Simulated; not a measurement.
## CH4O3W (charge +1): single-point calculation

- system: CH4O3W (W(CH)(OH)3), charge +1, multiplicity 2
- method: UHF/def2-SVP

The geometry comes from this level: PBE0-D4/def2-SVP.

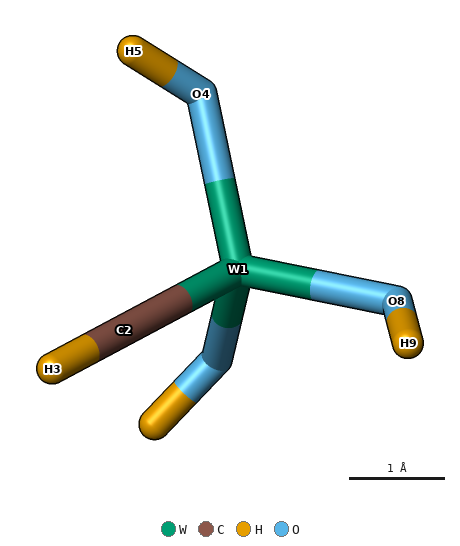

**Figure 1.** The structure as given in the input (stick view, seen at a tilt; atoms are numbered from 1 in the order of the input). Sticks mark near contacts. Bond lengths as drawn: C–H 1.09 Å, C–W 1.75 Å, H–O 0.96 Å and O–W 1.89 Å.

What the run reported:

- outcome: refused by the program
- hardware: 4 threads of Intel Xeon, 63 GiB of memory available, shared host

Diagnosis:

This input holds a deliberate fault: the active space doesn't fit the electrons and spin. The program refused the input: “invalid value for `correlation.active_space`: it starts from restricted Hartree–Fock orbitals; set hamiltonian.xc: hf without magnetization.spin_polarized”

Input:
```yaml
crystal:
  periodic: [false, false, false]
  atoms:
    - {symbol: W, position_ang: [-0.005919, -0.001585, -0.370851]}
    - {symbol: C, position_ang: [0.021856, 0.005803, 1.374258]}
    - {symbol: H, position_ang: [0.039259, 0.010453, 2.466862]}
    - {symbol: O, position_ang: [1.756397, 0.431239, -0.913764]}
    - {symbol: H, position_ang: [2.487734, 0.611173, -0.315291]}
    - {symbol: O, position_ang: [-1.276045, 1.312379, -0.869052]}
    - {symbol: H, position_ang: [-1.780446, 1.851194, -0.252075]}
    - {symbol: O, position_ang: [-0.522589, -1.754665, -0.868407]}
    - {symbol: H, position_ang: [-0.720236, -2.465989, -0.251680]}
basis:
  gaussian: {orbitals: def2-SVP}
total_charge: 1
magnetization: {spin_polarized: true, initial_magnetization: 1}
hamiltonian: {xc: {name: HF}}
correlation: {active_space: {window: {electrons: 6, orbitals: 2}}}
scf: {omitted_lower_state_checks: [starts]}
```

Run as:
```bash
dft run in.yaml --threads 4 --pin off --events-out ev --progress --plain --max-ram 3916MiB
```

What the program printed:
```
Error: invalid value for `correlation.active_space`: it starts from restricted Hartree–Fock orbitals; set hamiltonian.xc: hf without magnetization.spin_polarized
```

Cost: the run behind this (9 atoms in its input) lasted 0.05 s of wall time on 4 threads of Intel Xeon 6975P-C. The machine was shared with other jobs. The program was a development build.
